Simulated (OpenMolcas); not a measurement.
**Run report: C$_{6}$H$_{10}$O, excited-state calculation (part 1 of 2)**

C$_{6}$H$_{10}$O, multiplicity 3, computed with CASPT2/ANO-S-VDZ (OpenMolcas 26.06).

The geometry is that of the parent species in another charge or spin state. The geometry comes from this level: GFN2-xTB.

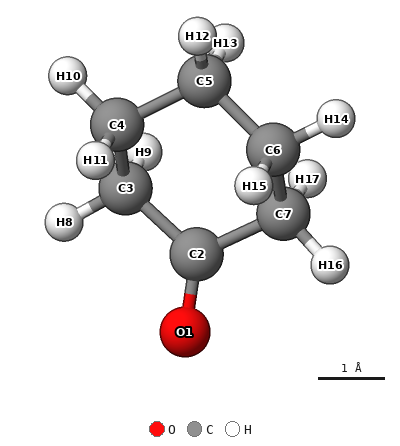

*The input geometry (ball-and-stick view, seen at a tilt; atoms are numbered from 1 in the order of the input).*

Input:
```
* C6H10O CASPT2
>>> EXPORT MOLCAS_PRINT=2

&GATEWAY
  Coord
  17
  angstrom
  O       -0.725310      -2.010140       1.627080
  C       -0.278200      -1.012670       1.120660
  C        1.082420      -0.956110       0.465770
  C        0.967050      -0.423250      -0.964660
  C        0.273950       0.934340      -0.977720
  C       -1.115260       0.819970      -0.360890
  C       -1.026770       0.299030       1.076070
  H        1.530160      -1.950970       0.474660
  H        1.714720      -0.285260       1.052660
  H        1.963060      -0.345060      -1.404830
  H        0.391150      -1.130970      -1.565290
  H        0.193680       1.297960      -2.003990
  H        0.868770       1.655650      -0.412220
  H       -1.612950       1.791730      -0.364150
  H       -1.721220       0.131970      -0.954530
  H       -2.022240       0.162410       1.501130
  H       -0.483020       1.021370       1.690250
  Basis
  ANO-S-VDZ
  Group
  NoSym
  RICD

&SEWARD

&RASSCF
  FileOrb
  $CurrDir/step2.RasOrb
  Spin
  3
  Nactel
  4 0 0
  Inactive
  25
  Ras2
  4
  OrbListing
  Nothing

&CASPT2
  Imaginary
  0.2

&RASSI
  NrOfJobIphs
  1 all
  IphNames
  JOBMIX
  EJob
```

Run on 1 thread of Arm Neoverse N1, 24 GiB of memory available, shared host.

Launched with:
```bash
export MOLCAS_MEM=1860
pymolcas step4.inp > step4.log
```

The program's output:
```
--- Start Module: gateway ---

                                              &GATEWAY

                       available to each process: 1.9 GB of memory, 1 thread

++    Symmetry information:
      ---------------------

                    Character Table for C1

                             E
                    a        1  x, y, xy, Rz, z, xz, Ry, yz, Rx, I
--

++    Basis set information:
      ----------------------

      Basis set label: O.ANO-S...3S2P.

      Electronic valence basis set:
      ------------------
      Associated Effective Charge   8.000000 au
      Associated Actual Charge      8.000000 au
      Nuclear Model: Point charge

      Shell  nPrim  nBasis  Cartesian Spherical Contaminant
         s      10       3        X
         p       6       2        X

      Basis set label: C.ANO-S...3S2P.

      Electronic valence basis set:
      ------------------
      Associated Effective Charge   6.000000 au
      Associated Actual Charge      6.000000 au
      Nuclear Model: Point charge

      Shell  nPrim  nBasis  Cartesian Spherical Contaminant
         s      10       3        X
         p       6       2        X

      Basis set label: H.ANO-S...2S.

      Electronic valence basis set:
      ------------------
      Associated Effective Charge   1.000000 au
      Associated Actual Charge      1.000000 au
      Nuclear Model: Point charge

      Shell  nPrim  nBasis  Cartesian Spherical Contaminant
         s       7       2        X
--

++    Molecular structure info:
      -------------------------

                    ************************************************
                    **** Cartesian Coordinates / bohr, angstrom ****
                    ************************************************

     Center  Label                x              y              z                     x              y              z
        1      O1              -1.370637      -3.798614       3.074736             -0.725310      -2.010140       1.627080
        2      C2              -0.525722      -1.913669       2.117740             -0.278200      -1.012670       1.120660
        3      C3               2.045477      -1.806786       0.880178              1.082420      -0.956110       0.465770
        4      C4               1.827460      -0.799827      -1.822943              0.967050      -0.423250      -0.964660
        5      C5               0.517690       1.765647      -1.847623              0.273950       0.934340      -0.977720
        6      C6              -2.107536       1.549519      -0.681983             -1.115260       0.819970      -0.360890
        7      C7              -1.940314       0.565085       2.033478             -1.026770       0.299030       1.076070
        8      H8               2.891583      -3.686799       0.896977              1.530160      -1.950970       0.474660
        9      H9               3.240351      -0.539063       1.989239              1.714720      -0.285260       1.052660
       10      H10              3.709646      -0.652069      -2.654744              1.963060      -0.345060      -1.404830
       11      H11              0.739166      -2.137224      -2.957969              0.391150      -1.130970      -1.565290
       12      H12              0.366002       2.452789      -3.786992              0.193680       1.297960      -2.003990
       13      H13              1.641737       3.128725      -0.778983              0.868770       1.655650      -0.412220
       14      H14             -3.048034       3.385879      -0.688144             -1.612950       1.791730      -0.364150
       15      H15             -3.252634       0.249387      -1.803800             -1.721220       0.131970      -0.954530
       16      H16             -3.821480       0.306910       2.836725             -2.022240       0.162410       1.501130
       17      H17             -0.912776       1.930110       3.194110             -0.483020       1.021370       1.690250

                    *************************************************
                    **** InterNuclear Distances / bohr, angstrom ****
                    *************************************************

     Atom centers         bohr        angstrom
    8 H8        3 C3      2.061705        1.091007
   16 H16       7 C7
   10 H10       4 C4      2.063087        1.091738
   12 H12       5 C5
   14 H14       6 C6      2.063200        1.091798
   15 H15       6 C6      2.063993        1.092218
   11 H11       4 C4      2.064291        1.092376
   13 H13       5 C5      2.064814        1.092652
    9 H9        3 C3      2.065154        1.092833
   17 H17       7 C7      2.065477        1.093003
    2 C2        1 O1      2.276563        1.204705
    7 C7        2 C2      2.855239        1.510928
    3 C3        2 C2      2.855530        1.511081
    6 C6        5 C5      2.880493        1.524291
    5 C5        4 C4      2.880583        1.524339
    4 C4        3 C3      2.892812        1.530810
    7 C7        6 C6      2.893234        1.531033
   11 H11      10 H10     3.334873        1.764739
   15 H15      14 H14     3.335286        1.764957
   13 H13      12 H12     3.336542        1.765622
    9 H9        8 H8      3.350062        1.772776
   17 H17      16 H16     3.350084        1.772788
   17 H17       2 C2      4.010363        2.122193
    9 H9        2 C2      4.011154        2.122611
   16 H16       2 C2      4.038556        2.137112
    8 H8        2 C2      4.038840        2.137262
   11 H11       5 C5      4.063781        2.150460
   15 H15       5 C5      4.064027        2.150590
   15 H15       7 C7      4.067745        2.152558
   11 H11       3 C3      4.067802        2.152588
   13 H13       4 C4      4.069136        2.153294
   13 H13       6 C6      4.069441        2.153456
   12 H12       4 C4      4.070977        2.154268
   12 H12       6 C6      4.071286        2.154432
   14 H14       7 C7      4.073223        2.155457
   17 H17       6 C6      4.073868        2.155798
    9 H9        4 C4      4.073941        2.155837
   10 H10       3 C3      4.074126        2.155934
   14 H14       5 C5      4.084597        2.161476
   10 H10       5 C5      4.084773        2.161569
   16 H16       6 C6      4.106456        2.173043
    8 H8        4 C4      4.106694        2.173169
    7 C7        1 O1      4.522236        2.393064
    3 C3        1 O1      4.522533        2.393221
   17 H17      14 H14     4.663741        2.467946
   10 H10       9 H9      4.669003        2.470730
   16 H16      15 H15     4.675614        2.474228
   15 H15      12 H12     4.677880        2.475427
   11 H11       8 H8      4.679177        2.476114
   12 H12      11 H11
   14 H14      13 H13     4.697694        2.485913
   13 H13      10 H10     4.699907        2.487084
   12 H12      10 H10     4.701285        2.487813
   14 H14      12 H12     4.704164        2.489336
    6 C6        4 C4      4.722860        2.499230
    4 C4        2 C2      4.723039        2.499325
    6 C6        2 C2      4.725913        2.500846
   10 H10       8 H8      4.742735        2.509747
   16 H16      14 H14     4.743729        2.510273
    5 C5        3 C3      4.747347        2.512188
    7 C7        5 C5      4.748271        2.512677
    7 C7        3 C3      4.779373        2.529135
   16 H16       1 O1      4.787338        2.533350
    8 H8        1 O1      4.787657        2.533519
   15 H15      11 H11     4.791919        2.535774
   13 H13       9 H9      4.865315        2.574614
   17 H17      13 H13     4.873159        2.578765
   17 H17       9 H9      4.979657        2.635121
   11 H11       6 C6      5.184197        2.743359
   15 H15       4 C4      5.187347        2.745026
   13 H13       3 C3      5.222556        2.763658
   13 H13       7 C7      5.226211        2.765592
   11 H11       2 C2      5.235719        2.770623
    9 H9        5 C5      5.238901        2.772307
   17 H17       5 C5      5.243315        2.774643
   15 H15       2 C2      5.243410        2.774693
    9 H9        7 C7      5.297206        2.803161
   17 H17       3 C3      5.298106        2.803637
    5 C5        2 C2      5.509100        2.915290
    7 C7        4 C4      5.561572        2.943057
    6 C6        3 C3      5.563510        2.944083
--

            Nuclear Potential Energy            311.79949164 au

--- Stop Module: gateway /rc=_RC_ALL_IS_WELL_ ---

--- Start Module: seward ---

                                              &SEWARD

                       available to each process: 1.9 GB of memory, 1 thread

               SEWARD will generate:
                  Multipole Moment integrals up to order  2
                  Kinetic Energy integrals
                  Nuclear Attraction integrals (point charge)
                  One-Electron Hamiltonian integrals
                  Velocity integrals
                  Orbital angular momentum around ( -0.2300  -0.6522   0.5460 )
                  Velocity quadrupole around ( -0.2300  -0.6522   0.5460 )
                  RI decomposed two-electron repulsion integrals stored Cholesky style
                   - acCD auxiliary basis
                   - CD Threshold:   1.00E-04

                   Integrals are discarded if absolute value <: 1.00E-14
                   Integral cutoff threshold is set to       <: 1.00E-16

            Nuclear Potential Energy            311.79949164 au

      Basis set specifications :
      Symmetry species         a
      Basis functions           83

--- Stop Module: seward /rc=_RC_ALL_IS_WELL_ ---
--- Module seward spent 1 second ---

--- Start Module: rasscf ---

                                              &RASSCF

                       available to each process: 1.9 GB of memory, 1 thread

      Header of the ONEINT file:
      --------------------------

      OrdInt status: non-squared

      Cartesian coordinates in angstrom:
      -----------------------------------------------------
      No.  Label        X            Y            Z
      -----------------------------------------------------
       1   O1        -0.72531000  -2.01014000   1.62708000
       2   C2        -0.27820000  -1.01267000   1.12066000
       3   C3         1.08242000  -0.95611000   0.46577000
       4   C4         0.96705000  -0.42325000  -0.96466000
       5   C5         0.27395000   0.93434000  -0.97772000
       6   C6        -1.11526000   0.81997000  -0.36089000
       7   C7        -1.02677000   0.29903000   1.07607000
       8   H8         1.53016000  -1.95097000   0.47466000
       9   H9         1.71472000  -0.28526000   1.05266000
      10   H10        1.96306000  -0.34506000  -1.40483000
      11   H11        0.39115000  -1.13097000  -1.56529000
      12   H12        0.19368000   1.29796000  -2.00399000
      13   H13        0.86877000   1.65565000  -0.41222000
      14   H14       -1.61295000   1.79173000  -0.36415000
      15   H15       -1.72122000   0.13197000  -0.95453000
      16   H16       -2.02224000   0.16241000   1.50113000
      17   H17       -0.48302000   1.02137000   1.69025000
      -----------------------------------------------------
      Nuclear repulsion energy =  311.79949164

++    Wave function specifications:
      -----------------------------

      Number of closed shell electrons          50
      Number of electrons in active shells       4
      Max number of holes in RAS1 space          0
      Max nr of electrons in RAS3 space          0
      Number of inactive orbitals               25
      Number of active orbitals                  4
      Number of secondary orbitals              54
      Spin quantum number                      1.0
      State symmetry                             1
--

++    Orbital specifications:
      -----------------------

      Symmetry species                           1
                                                 a
      Frozen orbitals                            0
      Inactive orbitals                         25
      Active orbitals                            4
      RAS1 orbitals                              0
      RAS2 orbitals                              4
      RAS3 orbitals                              0
      Secondary orbitals                        54
      Deleted orbitals                           0
      Number of basis functions                 83
--

++    CI expansion specifications:
      ----------------------------

      Number of CSFs                            15
      Number of determinants                    16
      Number of root(s) required                 1
      Root chosen for geometry opt.              1
      CI root used                               1

      highest root included in the CI            1
      max. size of the explicit Hamiltonian     15
--

++    Optimization specifications:
      ----------------------------

      RASSCF algorithm: LK RI/DF
      Maximum number of macro iterations       200
      Maximum number of SX iterations          100
      Threshold for RASSCF energy            1.000E-08
      Threshold for max MO rotation          1.000E-01
      Threshold for max BLB element          1.000E-04
      Level shift parameter                  5.000E-01
      Make Quasi-Newton update
--

      The MO-coefficients are taken from the file:
      step2.RasOrb
      Title: RASSCF average (pseudo-natural) orbitals

      Total molecular charge    0.00

      ************************************************************************************************************************
      *                                            Wave function control section                                             *
      ************************************************************************************************************************

                                         RASSCF iterations: Energy and convergence statistics
                                         ----------------------------------------------------

          iter iter root      energy       change     param      element    value   shift minimum  type update hh:mm:ss
 Nr of preliminary CI iterations:   1
        1   1   19    1  -307.67068331    0.00E+00   3.36E-01*  15  62 1 -2.52E-02*  0.35   0.00    SX    NO    0:00:00
        2   1   24    1  -307.68008905   -9.41E-03*  2.61E-01*  27  70 1 -8.01E-03*  0.31   0.00    SX    NO    0:00:00
        3   1   16    1  -307.68838373   -8.29E-03* -8.68E-02   27  52 1 -3.63E-03*  0.32   0.00    SX    NO    0:00:00
        4   1   12    1  -307.68999240   -1.61E-03*  2.93E-02   26  50 1  3.15E-03*  0.32   0.00    SX    NO    0:00:00
        5   1   11    1  -307.69029397   -3.02E-04*  1.98E-02   26  50 1  1.98E-03*  0.32   1.75    LS   YES    0:00:00
        6   1   11    1  -307.69038233   -8.84E-05* -1.12E-02   26  50 1  1.12E-03*  0.32   1.36    QN   YES    0:00:00
        7   1   10    1  -307.69042747   -4.51E-05* -2.29E-02   26  60 1 -3.97E-04*  0.32   1.75    QN   YES    0:00:00
        8   1   10    1  -307.69047681   -4.93E-05* -4.01E-02   26  50 1 -1.05E-03*  0.32   1.75    QN   YES    0:00:00
        9   1   10    1  -307.69054089   -6.41E-05* -7.44E-02   26  50 1 -1.83E-03*  0.32   1.92    QN   YES    0:00:00
       10   1   11    1  -307.69062736   -8.65E-05* -3.62E-02   26  54 1  2.51E-03*  0.31   1.16    QN   YES    0:00:00
       11   1   11    1  -307.69069450   -6.71E-05* -2.80E-02   26  54 1  2.15E-03*  0.31   2.05    QN   YES    0:00:00
       12   1   10    1  -307.69078410   -8.96E-05* -3.37E-03   28  50 1  4.28E-04*  0.31   1.16    QN   YES    0:00:00
       13   1    9    1  -307.69079060   -6.50E-06*  1.77E-03   26  50 1  2.94E-04*  0.31   1.26    QN   YES    0:00:00
       14   1    8    1  -307.69079192   -1.32E-06* -5.98E-04   26  50 1  1.68E-04*  0.31   1.09    QN   YES    0:00:00
       15   1    8    1  -307.69079223   -3.13E-07*  1.48E-03   26  60 1 -5.49E-05   0.31   1.98    QN   YES    0:00:00
       16   1    7    1  -307.69079250   -2.71E-07* -1.39E-03   26  50 1 -1.09E-04*  0.31   1.29    QN   YES    0:00:00
       17   1    7    1  -307.69079273   -2.32E-07* -6.23E-03   26  50 1 -1.33E-04*  0.31   2.50    QN   YES    0:00:00
       18   1    8    1  -307.69079350   -7.65E-07* -5.88E-03   26  54 1  1.71E-04*  0.31   1.75    QN   YES    0:00:00
       19   1    8    1  -307.69079405   -5.52E-07* -4.61E-03   26  54 1  1.46E-04*  0.31   1.80    LS   YES    0:00:00
       20   1    8    1  -307.69079419   -1.39E-07* -4.78E-04   26  32 1  1.29E-04*  0.31   1.07    QN   YES    0:00:00
       21   1    7    1  -307.69079435   -1.62E-07* -4.41E-04   26  32 1  6.84E-05   0.31   1.92    LS   YES    0:00:00
       22   1    6    1  -307.69079440   -5.20E-08*  2.02E-04   15  64 1 -1.83E-05   0.31   1.05    QN   YES    0:00:00
       23   1    6    1  -307.69079441   -6.85E-09  -4.31E-05   15  64 1 -9.24E-06   0.31   1.39    QN   YES    0:00:00
      Convergence after 23 iterations
       24   1    6    1  -307.69079441   -1.82E-09  -4.31E-05   26  62 1  2.12E-06   0.31   1.39    QN   YES    0:00:00
```

The OpenMolcas run behind this (17 atoms in its input) took 11 s (wall time) on one thread of Arm Neoverse N1. The machine was shared with other jobs, which can slow a run.
